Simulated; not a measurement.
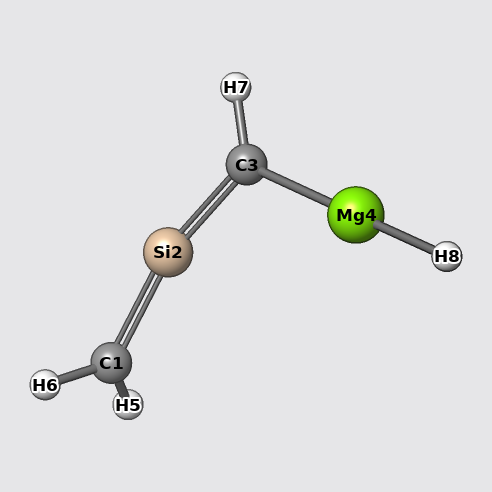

The atoms are numbered. The geometry was computed by an optimisation with PBE0-D4/def2-TZVP. No frequency run is at hand to confirm it as a minimum.

What are the angles Si2–C1–H5, H5–C1–H6, C1–Si2–C3, Si2–C3–Mg4, Si2–C3–H7, Mg4–C3–H7, C3–Mg4–H8?

```
     angle  degrees
 Si2–C1–H5    120.7
  H5–C1–H6    116.9
 C1–Si2–C3    162.9
Si2–C3–Mg4    115.5
 Si2–C3–H7    119.0
 Mg4–C3–H7    125.6
 C3–Mg4–H8    179.8
```

Timing: the PBE0-D4/def2-TZVP relaxation behind this (8 atoms in its input) took 48 s on 2 threads of Arm Neoverse V1. The host was shared, and the program was a development build.
